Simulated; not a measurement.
# CH5O3Sc (SMILES C[O][Sc]([OH])[OH]): what the fields show

Input

```
crystal:
  periodic: [false, false, false]
  atoms:
    - {symbol: C, position_ang: [0.073261, -1.900502, -0.950764]}
    - {symbol: O, position_ang: [0.007065, -0.753667, -0.194064]}
    - {symbol: O, position_ang: [-0.769261, 1.148174, 2.301946]}
    - {symbol: O, position_ang: [0.914080, 2.337166, -0.180692]}
    - {symbol: Sc, position_ang: [0.048003, 0.910256, 0.647366]}
    - {symbol: H, position_ang: [-0.934887, -2.278803, -1.210022]}
    - {symbol: H, position_ang: [0.591614, -2.717400, -0.411632]}
    - {symbol: H, position_ang: [0.616723, -1.742952, -1.903146]}
    - {symbol: H, position_ang: [-1.256618, 0.949619, 3.100828]}
    - {symbol: H, position_ang: [1.238997, 3.229787, -0.294373]}
basis:
  gaussian:
    orbitals: def2-TZVPD
output: {forces: true, orbitals: {seedname: orbitals}}
hamiltonian:
  xc: pbe0
```

Command:

```sh
dft run input.yaml --threads 2 --pin off --max-ram 5220MiB --events-out events.jsonl --progress --plain --runs-dir runs
```

Geometry: PBE0-D4/def2-SVP.

All numbers below come from isolated molecule in a Gaussian basis; Kohn-Sham density functional theory, functional PBE0.

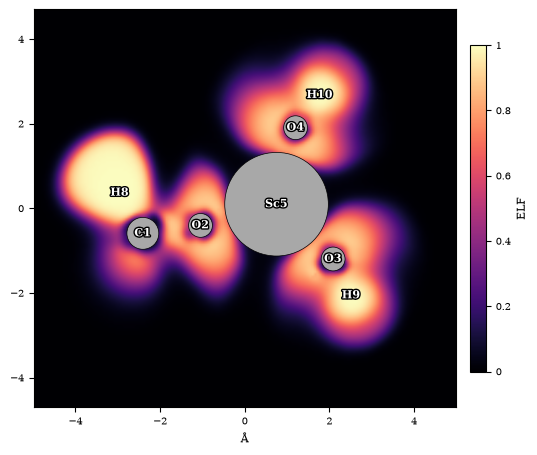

Figure 1. Electron localisation function on the plane of atoms O3, Sc5 and O4. Grey discs cover the atomic cores.

Describe what can be read from this map.

Answer.
- Atoms in the plane: C, O, Sc and H.
- C–O (1.38 Å): the ELF peaks at about 0.90 between the atoms (a shared but strongly polarised pair).
- Sc–O (1.86 Å): the ELF peaks at about 0.80 in the valence shell of O, 0.5 Å from its nucleus, and drops to about 0.15 between the two atoms.
- O–H (0.96 Å): the ELF climbs to about 1 towards the hydrogen, as it does in any bond to H: a covalent bond by its length.
- C–H (1.11 Å): the ELF climbs to about 1 towards the hydrogen (a covalent bond by its length).

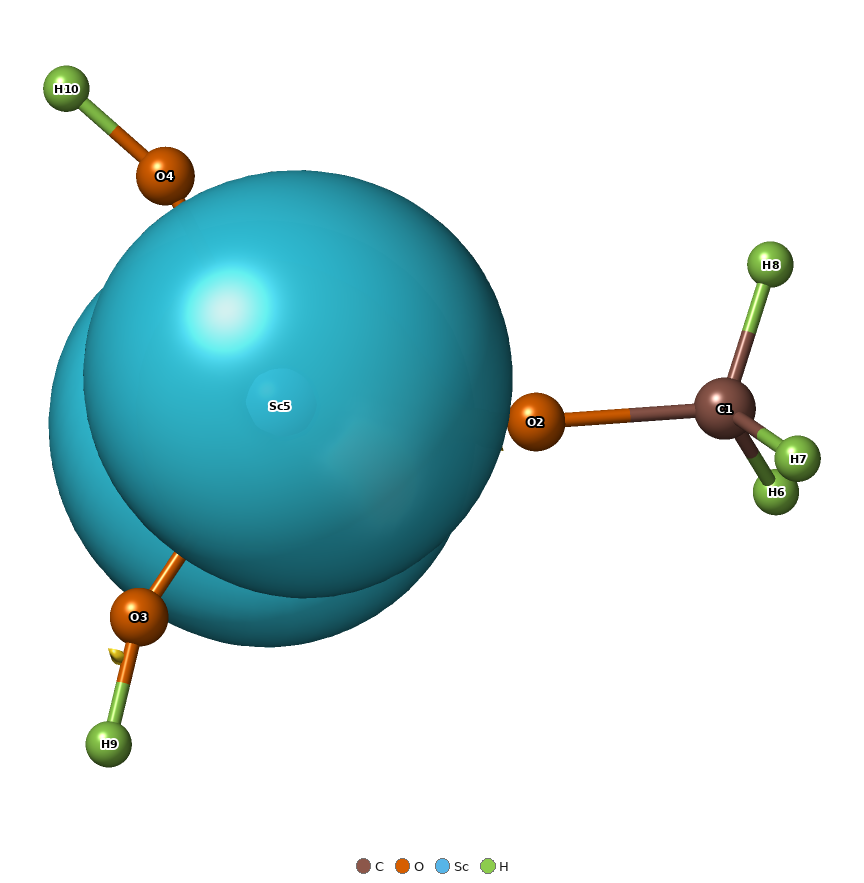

Figure 2. The LUMO at ±0.08 Å⁻³ᐟ² (yellow and cyan are the two phases), seen across its widest extent.

Describe this orbital and give its energy.

Answer. It lies mainly on Sc5 (about 90 %). Its energy is −1.36 eV.

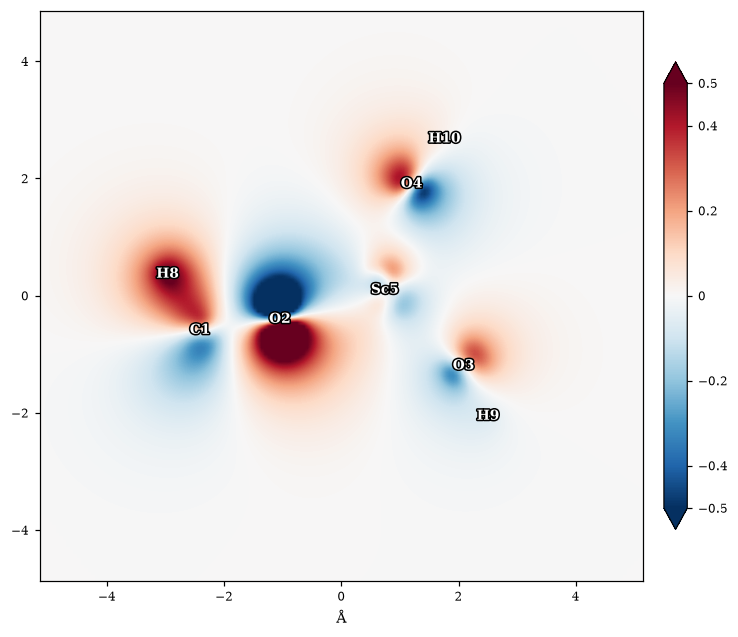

Figure 3. The HOMO on the plane of atoms O3, Sc5 and O4 (values in Å⁻³ᐟ²; the overall sign is arbitrary).

Where does this orbital lie, and at what energy?

Answer. By Hirshfeld shares it lies mainly on O2 (about 55 %), C1 (about 15 %), H8 (about 10 %), Sc5 (about 10 %) and O4 (about 5 %). Its energy is −7.57 eV.

The run behind this (10 atoms in its input) took 11 s (wall time) on 2 threads of Arm Neoverse V1. The host was shared with other jobs. The program was a development build.
